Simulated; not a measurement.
# Neighbours in SnPt, shell by shell

SnPt, cubic, space group F4̄3m (No. 216); a = 5.907 Å. Cell and atoms were relaxed with LDA.

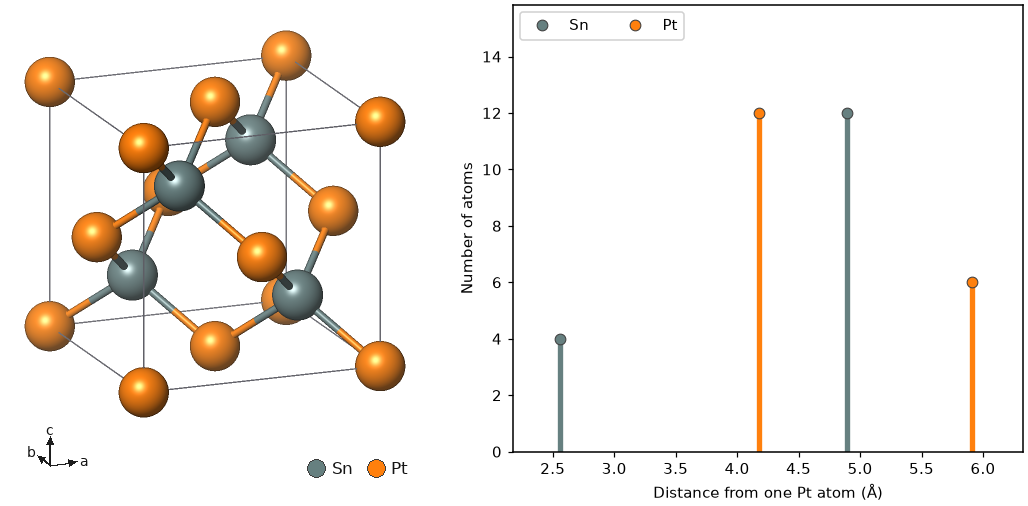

Counting outward from one Pt, the atoms come in shells: 4 Sn at 2.56 Å, 12 Pt at 4.18 Å, 12 Sn at 4.90 Å and 6 Pt at 5.91 Å. A pair distribution function has its peaks at these distances, each broadened by the atoms' motion. The nearest other Pt atoms lie 4.18 Å away, 1.63 times as far as the first shell.

```
distance (Å)  element  atoms
       2.558       Sn      4
       4.177       Pt     12
       4.898       Sn     12
       5.907       Pt      6
```

The structure was constructed for the calculation and doesn't come from an experiment.

Run time: 7.4 s on 4 threads of Arm Neoverse V2, shared host (cell relaxation, LDA, SnPt, 2 atoms, k-mesh 12×12×12, cutoff 420 eV).
